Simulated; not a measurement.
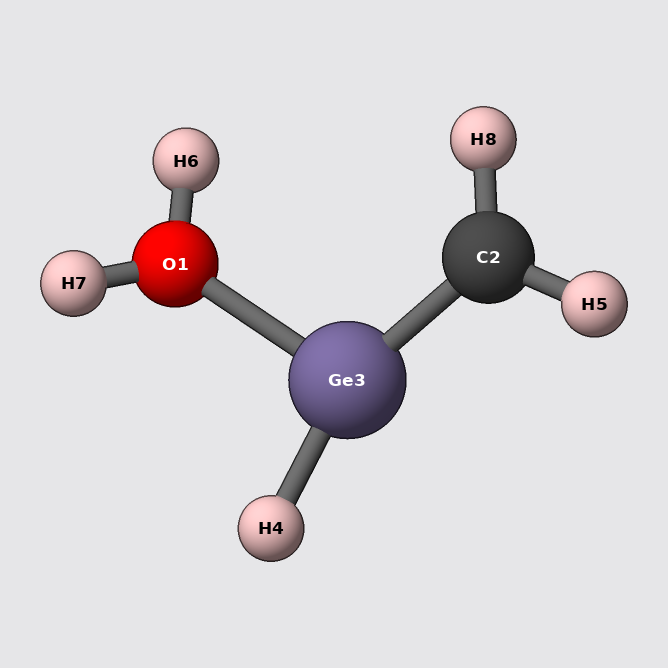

The questions are on Mulliken charges. Charge +1, singlet. Computed geometry: PBE0-D4/def2-TZVP optimisation. No frequency run is at hand to confirm it as a minimum. Level of theory: RKS PBE0-D4/def2-TZVP.

Give the Mulliken charges atom by atom.

```
atom  value (e)
  O1      −0.52
  C2      −0.30
 Ge3       0.37
  H4       0.19
  H5       0.22
  H6       0.42
  H7       0.42
  H8       0.20
```

Mulliken values depend strongly on the basis set and can even reverse the polarity of a bond.

The PBE0-D4/def2-TZVP run behind this (8 atoms in its input) took 1.8 min (wall time) on 2 threads of Arm Neoverse V1. The host was shared with other jobs. The program was a development build.
